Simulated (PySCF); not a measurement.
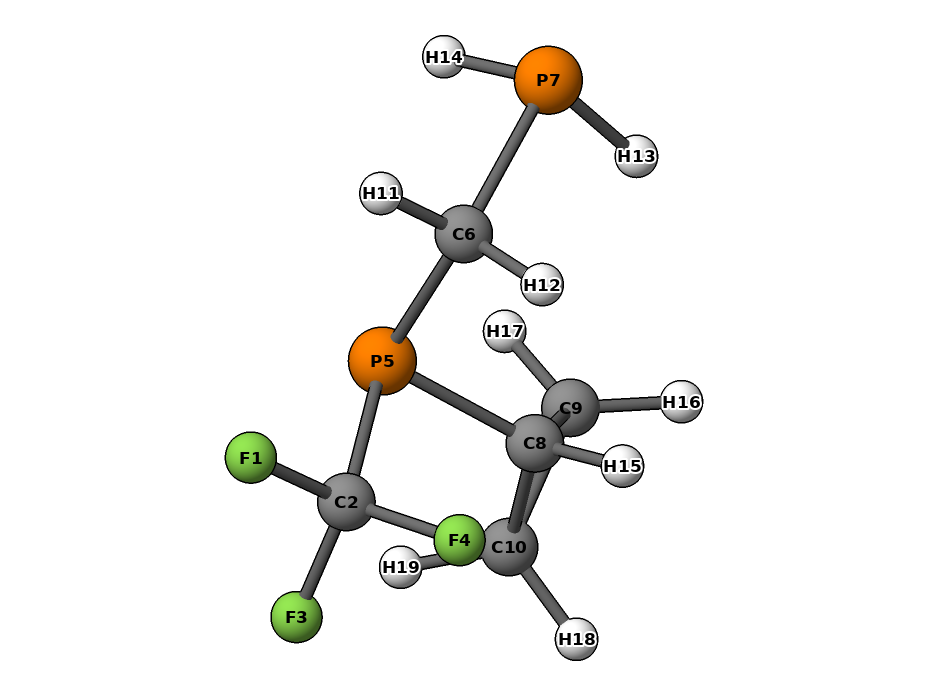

The questions are on isotropic NMR shieldings of the P atoms. The computed structure is the end point of a PBE0-D3(BJ)/def2-SVP optimisation. No frequency run is at hand to confirm it as a minimum. Properties computed with GIAO PBE0/pcSseg-1 NMR shielding, non-relativistic, IEF-PCM dimethylsulfoxide (PySCF 2.14.0).

Give the isotropic NMR shieldings of the P atoms atom by atom.

```
atom  σ (ppm)
  P5    313.7
  P7    493.0
```

Timing: the PBE0/pcSseg-1 NMR shielding run behind this (19 atoms in its input) took 34 s of wall time on one thread of Intel Xeon 6975P-C, with a peak memory of 1.2 GiB. The host was shared with other jobs, which can slow a run.
